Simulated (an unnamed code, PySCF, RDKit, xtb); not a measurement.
# Isomers of CH8N3OV, a sample narrowed down, part 3 of 3

Which of a sample of isomers of CH8N3OV is the most stable in the gas at 298.15 K, and what are its properties? The sample is small against all isomers, and the most stable one of this formula need not be in it. One structure proposed beforehand is put among the starts (marked given), to see whether the search confirms or beats it.

xtb, the unnamed code and PySCF; isolated molecules.

**15. Electronic excitations (TD-PBE0/def2-SVPD)**

An in-house driver calls PySCF's response routines at TD-PBE0/def2-SVPD; it has no typed input.

What it wrote:

```text
coarse grid: 53056 points
cycle   1  E = -1225.4395716895  dE =  2.622e-01  |g| = 9.312e-01  |ddm| = 6.239e+00
cycle   2  E = -1225.0958172326  dE =  3.438e-01  |g| = 1.561e+00  |ddm| = 2.690e+00
cycle   3  E = -1225.4881797978  dE = -3.924e-01  |g| = 9.519e-01  |ddm| = 2.078e+00
cycle   4  E = -1225.6371037314  dE = -1.489e-01  |g| = 1.952e-01  |ddm| = 7.965e-01
cycle   5  E = -1225.6411147701  dE = -4.011e-03  |g| = 1.262e-01  |ddm| = 2.758e-01
cycle   6  E = -1225.6442899500  dE = -3.175e-03  |g| = 1.791e-02  |ddm| = 1.450e-01
cycle   7  E = -1225.6443502528  dE = -6.030e-05  |g| = 8.030e-03  |ddm| = 2.602e-02
cycle   8  E = -1225.6443646811  dE = -1.443e-05  |g| = 2.262e-03  |ddm| = 8.269e-03
cycle   9  E = -1225.6443657301  dE = -1.049e-06  |g| = 7.907e-04  |ddm| = 2.333e-03
final grid: 111664 points
cycle  10  E = -1225.6444059635  dE =  1.641e-06  |g| = 3.123e-03  |ddm| = 5.663e-03
cycle  11  E = -1225.6443659586  dE =  4.000e-05  |g| = 1.497e-02  |ddm| = 1.489e-02
cycle  12  E = -1225.6444077649  dE = -4.181e-05  |g| = 3.860e-04  |ddm| = 1.266e-02
cycle  13  E = -1225.6444077956  dE = -3.068e-08  |g| = 9.680e-05  |ddm| = 4.532e-04
cycle  14  E = -1225.6444077976  dE = -2.060e-09  |g| = 1.890e-05  |ddm| = 9.395e-05
cycle  15  E = -1225.6444077977  dE = -1.151e-10  |g| = 8.763e-06  |ddm| = 3.226e-05
converged SCF energy = -1225.6444077977

Static polarisability (au): isotropic 83.832, principal 77.691 81.437 92.367

Singlet excitations
state   eV       nm        f      main configurations
  1   3.9535    313.6   0.01958   H->L 0.95
  2   4.2420    292.3   0.03151   H->L+1 0.84, H-1->L 0.09
  3   4.5726    271.1   0.00055   H->L+2 0.94
  4   4.6285    267.9   0.00301   H-2->L 0.64, H-3->L+1 0.10, H-3->L 0.10
  5   4.8626    255.0   0.01195   H-1->L 0.78, H->L+3 0.10
  6   4.9855    248.7   0.00048   H-3->L 0.43, H-2->L+1 0.36
  7   5.0658    244.7   0.00001   H-3->L+1 0.56, H-2->L 0.15, H-4->L+1 0.13
  8   5.0731    244.4   0.00032   H->L+4 0.72, H-1->L+1 0.24

Triplet excitations (Tamm-Dancoff, eV): 3.4086 3.5414 3.8064
```

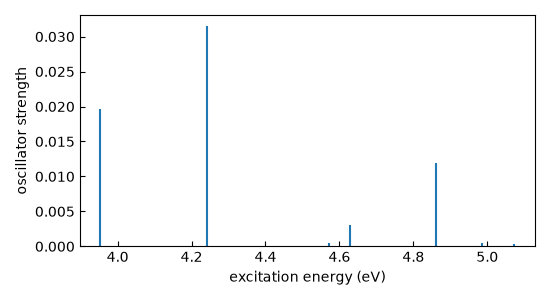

Vertical excitations as sticks.

The roots found:

```
excited state  energy (eV)  strength
            1        3.954    0.0196
            2        4.242    0.0315
            3        4.573    0.0006
            4        4.628    0.0030
            5        4.863    0.0120
            6        4.986    0.0005
            7        5.066    0.0000
            8        5.073    0.0003
```

**16. NMR shieldings (GIAO PBE0/pcSseg-1)**

An in-house driver calls PySCF's response routines at GIAO PBE0/pcSseg-1; it has no typed input.

What it wrote:

```text
coarse grid: 53056 points
cycle   1  E = -1225.6034299253  dE =  2.886e-01  |g| = 9.670e-01  |ddm| = 3.551e+00
cycle   2  E = -1225.3278631955  dE =  2.756e-01  |g| = 1.521e+00  |ddm| = 2.023e+00
cycle   3  E = -1225.6422009877  dE = -3.143e-01  |g| = 1.037e+00  |ddm| = 1.509e+00
cycle   4  E = -1225.7980436273  dE = -1.558e-01  |g| = 2.394e-01  |ddm| = 4.302e-01
cycle   5  E = -1225.8057019305  dE = -7.658e-03  |g| = 1.184e-01  |ddm| = 1.698e-01
cycle   6  E = -1225.8080013120  dE = -2.299e-03  |g| = 2.826e-02  |ddm| = 6.382e-02
cycle   7  E = -1225.8081468260  dE = -1.455e-04  |g| = 8.963e-03  |ddm| = 1.780e-02
cycle   8  E = -1225.8081635099  dE = -1.668e-05  |g| = 3.170e-03  |ddm| = 6.213e-03
cycle   9  E = -1225.8081652062  dE = -1.696e-06  |g| = 1.145e-03  |ddm| = 1.638e-03
final grid: 111664 points
cycle  10  E = -1225.8082206183  dE =  4.160e-06  |g| = 5.178e-03  |ddm| = 2.579e-03
cycle  11  E = -1225.8081195943  dE =  1.010e-04  |g| = 2.534e-02  |ddm| = 1.184e-02
cycle  12  E = -1225.8082250263  dE = -1.054e-04  |g| = 4.372e-04  |ddm| = 9.812e-03
cycle  13  E = -1225.8082250610  dE = -3.480e-08  |g| = 1.014e-04  |ddm| = 2.506e-04
cycle  14  E = -1225.8082250631  dE = -2.036e-09  |g| = 2.048e-05  |ddm| = 6.977e-05
cycle  15  E = -1225.8082250632  dE = -1.291e-10  |g| = 8.756e-06  |ddm| = 2.246e-05
converged SCF energy = -1225.8082250632

GIAO shielding tensors (ppm)
atom      isotropic    diamagn.    paramagn.     s11        s22        s33       span
  0 C      115.037     240.307    -125.270     78.416     90.387    176.308     97.891
  1 N     -218.012     330.018    -548.030   -458.020   -386.208    190.193    648.213
  2 N       62.564     320.134    -257.570   -233.782    205.082    216.393    450.175
  3 N       62.380     320.148    -257.767   -234.147    205.486    215.802    449.949
  4 O       32.640     405.838    -373.198   -274.114    117.536    254.497    528.611
  5 V    -1398.356    1705.799   -3104.155  -1485.473  -1481.960  -1227.634    257.839
  6 H       26.973      27.533      -0.560     24.588     25.582     30.750      6.161
  7 H       26.517      28.601      -2.084     24.794     25.761     28.997      4.203
  8 H       27.061      27.394      -0.333     24.568     25.599     31.015      6.447
  9 H       25.998      32.750      -6.752     21.083     24.586     32.325     11.242
 10 H       24.442      30.627      -6.185     19.141     26.218     27.966      8.825
 11 H       25.070      31.261      -6.191     19.752     26.911     28.547      8.795
 12 H       25.060      31.242      -6.182     19.723     26.911     28.545      8.822
 13 H       24.430      30.585      -6.155     19.133     26.216     27.940      8.806
```

Isotropic shieldings (absolute, not shifts):

```
atoms  shielding (ppm)
   C1            115.0
   N2           -218.0
   N3             62.6
   N4             62.4
   O5             32.6
   V6          -1398.4
   H7            26.97
   H8            26.52
   H9            27.06
  H10            26.00
  H11            24.44
  H12            25.07
  H13            25.06
  H14            24.43
```

**17. The cation at the same geometry (PBE0/def2-SVPD)**

The input, input.yaml:

```yaml
crystal:
  periodic: [false, false, false]
  atoms:
    - {symbol: C, position_ang: [-0.529485, 0.228160, 2.309982]}
    - {symbol: "N", position_ang: [0.327082, 1.526791, -0.847954]}
    - {symbol: N, position_ang: [-1.228825, -0.569587, -1.661541]}
    - {symbol: N, position_ang: [1.747241, -0.807742, -0.997721]}
    - {symbol: O, position_ang: [-0.261378, -0.387408, 1.101081]}
    - {symbol: V, position_ang: [0.142317, -0.036348, -0.571276]}
    - {symbol: H, position_ang: [-1.575671, 0.046527, 2.618746]}
    - {symbol: H, position_ang: [-0.375220, 1.321369, 2.257679]}
    - {symbol: H, position_ang: [0.128095, -0.171088, 3.104073]}
    - {symbol: H, position_ang: [0.410608, 2.541103, -0.877453]}
    - {symbol: H, position_ang: [-1.682614, -0.019259, -2.380835]}
    - {symbol: H, position_ang: [-1.550907, -1.534313, -1.678052]}
    - {symbol: H, position_ang: [1.895414, -1.810221, -0.909464]}
    - {symbol: H, position_ang: [2.540341, -0.357185, -1.438365]}
basis:
  gaussian:
    orbitals: def2-SVPD
total_charge: 1
magnetization:
  spin_polarized: true
  initial_magnetization: 1
hamiltonian:
  xc: pbe0
```

The run is started by

```console
$ dft run input.yaml --threads 2 --pin off --max-ram 6090MiB --events-out events.jsonl --progress --plain --runs-dir runs
```

What it wrote, shortened:

```text
Warning: RAYON_NUM_THREADS=2 ignored (pool sized by the plan → 2); use --threads N
[... 2 set-up lines as earlier in the session ...]
[...]
1901 factors; their error is unknown
[...]
mean field -33343.19003949 eV, -1225.3396331253 hartree, gradient 2.1e-5 eV, S^2 0.827967; 4 other end points of the search recorded, 0 dependent functions left out
reference -33343.19008905 eV, -1225.3396349467 hartree; 33, 32 occupied and 168, 169 virtual orbitals, 1901 factors
Total energy: -33343.19008905 eV, -1225.3396349467 hartree
```

Run time: 39 s. Hardware: 2 threads of Intel Xeon Platinum 8259CL at 2.50GHz (Skylake/Cascade Lake), shared host; peak memory 0.88 GiB.

Difference from the parent: 8.29 eV.

**18. The anion at the same geometry (PBE0/def2-SVPD)**

Edit input.yaml of step 17 so:

```diff
@@ -6,3 +6,3 @@
     - {symbol: N, position_ang: [-1.228825, -0.569587, -1.661541]}
-    - {symbol: N, position_ang: [1.747241, -0.807742, -0.997721]}
+    - {symbol: "N", position_ang: [1.747241, -0.807742, -0.997721]}
     - {symbol: O, position_ang: [-0.261378, -0.387408, 1.101081]}
@@ -18,9 +18,6 @@
 basis:
-  gaussian:
-    orbitals: def2-SVPD
-total_charge: 1
-magnetization:
-  spin_polarized: true
-  initial_magnetization: 1
-hamiltonian:
-  xc: pbe0
+  gaussian: {orbitals: def2-SVPD}
+total_charge: -1
+magnetization: {spin_polarized: true, initial_magnetization: 1}
+hamiltonian: {xc: pbe0}
+scf: {lower_state_search: "off"}
```

The run is started by

```console
$ dft run input.yaml --threads 2 --pin off --max-ram 6090MiB --events-out events.jsonl --progress --plain --runs-dir runs
```

What it wrote, shortened:

```text
Warning: RAYON_NUM_THREADS=2 ignored (pool sized by the plan → 2); use --threads N
[... 2 set-up lines as earlier in the session ...]
[...]
1901 factors; their error is unknown
[...]
mean field -33351.19535037 eV, -1225.6338228739 hartree, gradient 3.4e-6 eV, S^2 0.757073; 0 other end points of the search recorded, 0 dependent functions left out
reference -33351.19541176 eV, -1225.6338251300 hartree; 34, 33 occupied and 167, 168 virtual orbitals, 1901 factors
Total energy: -33351.19541176 eV, -1225.6338251300 hartree
Checks for a lower state left out: stability, starts, cluster_reference, orbital_swaps, neighbouring_geometries, increment
```

Run time: 25 s. Hardware: 2 threads of Intel Xeon Platinum 8259CL at 2.50GHz (Skylake/Cascade Lake), shared host; peak memory 0.8 GiB.

Parent less the species with the added electron: -0.29 eV. In this basis the extra electron isn't bound at this geometry, so the number hangs on the basis; a diffuse state bound by the dipole can't be described by it.

**19. The triplet at the same geometry (PBE0/def2-SVPD)**

The input, input.yaml:

```yaml
crystal:
  periodic: [false, false, false]
  atoms:
    - symbol: C
      position_ang: [-0.529485, 0.228160, 2.309982]
    - symbol: N
      position_ang: [0.327082, 1.526791, -0.847954]
    - symbol: "N"
      position_ang: [-1.228825, -0.569587, -1.661541]
    - symbol: N
      position_ang: [1.747241, -0.807742, -0.997721]
    - symbol: O
      position_ang: [-0.261378, -0.387408, 1.101081]
    - symbol: V
      position_ang: [0.142317, -0.036348, -0.571276]
    - symbol: H
      position_ang: [-1.575671, 0.046527, 2.618746]
    - symbol: H
      position_ang: [-0.375220, 1.321369, 2.257679]
    - symbol: H
      position_ang: [0.128095, -0.171088, 3.104073]
    - symbol: H
      position_ang: [0.410608, 2.541103, -0.877453]
    - symbol: H
      position_ang: [-1.682614, -0.019259, -2.380835]
    - symbol: H
      position_ang: [-1.550907, -1.534313, -1.678052]
    - symbol: H
      position_ang: [1.895414, -1.810221, -0.909464]
    - symbol: H
      position_ang: [2.540341, -0.357185, -1.438365]
basis:
  gaussian:
    orbitals: def2-SVPD
hamiltonian:
  xc: {name: PBE0}
magnetization:
  spin_polarized: true
  initial_magnetization: 2
```

The run is started by

```console
$ dft run input.yaml --threads 2 --pin off --max-ram 6090MiB --events-out events.jsonl --progress --plain --runs-dir runs
```

What it wrote, shortened:

```text
Warning: RAYON_NUM_THREADS=2 ignored (pool sized by the plan → 2); use --threads N
[... 2 set-up lines as earlier in the session ...]
[...]
1901 factors; their error is unknown
[...]
mean field -33348.22115141 eV, -1225.5245230783 hartree, gradient 9.9e-6 eV, S^2 2.025291; 6 other end points of the search recorded, 0 dependent functions left out
reference -33348.22120874 eV, -1225.5245251850 hartree; 34, 32 occupied and 167, 169 virtual orbitals, 1901 factors
Total energy: -33348.22120874 eV, -1225.5245251850 hartree
```

It took 98 s on 2 threads of Intel Xeon Platinum 8259CL at 2.50GHz (Skylake/Cascade Lake), shared host; peak memory 1.3 GiB.

It lies 3.26 eV above the singlet.

**20. Outcome**

The summary covers parts 1 to 3.

| quantity | value |
| --- | --- |
| lowest structure found | [CH3][O][V]([NH])([NH2])[NH2] ‡, singlet |
| next finalist | [CH3][O][V]([NH])([NH2])[NH2] ‡, triplet, 43.7 kcal/mol higher in G |
| share at equilibrium, among the finalists | 100.0 % |
| funnel | 9 starts, 6 minima at GFN2-xTB from these starts (8 with those found later), 5 screening runs, 1 rescued, 3 relaxed, 2 ranked |
| dipole moment (PBE0/def2-SVPD) | 0.37 D |
| HOMO energy (PBE0/def2-SVPD) | -6.58 eV |
| LUMO energy (PBE0/def2-SVPD) | -1.14 eV |
| HOMO–LUMO gap (PBE0/def2-SVPD) | 5.44 eV |
| lowest excitation (TD-PBE0/def2-SVPD) | 3.95 eV (f = 0.020) |
| lowest triplet excitation, same level, Tamm-Dancoff | 3.41 eV |
| vertical ionisation energy | 8.29 eV |
| vertical electron affinity | -0.29 eV (unbound: the value depends on the basis) |
| vertical triplet less singlet | +3.26 eV |

In words: The search ends on `[CH3][O][V]([NH])([NH2])[NH2]` ‡. The margin of 43.7 kcal/mol over the next finalist is beyond the usual error of the last level; it says nothing of structures that weren't ranked. r2SCAN-D4/def2-SVP and MP2/def2-SVP already put its bonding pattern lowest among the structures in one piece; HF/def2-SVP favours the triplet [CH3][O][V]([NH])([NH2])[NH2] ‡. A large T1 diagnostic among the finalists warns that one reference determinant may not suffice. It concerns: the winner; the finalist [CH3][O][V]([NH])([NH2])[NH2] ‡ (triplet). The structure proposed beforehand is the winner. The search is not exhaustive (a finite list of starts, one conformer a finalist), so a lower isomer can't be ruled out. Only 1 drawn pattern was tried, so whole families of isomers are missing, and the result ranks this sample alone.

‡ marks the bonded skeleton alone, with all bonds drawn single: no Lewis structure was assigned that passes a check against the bond lengths.
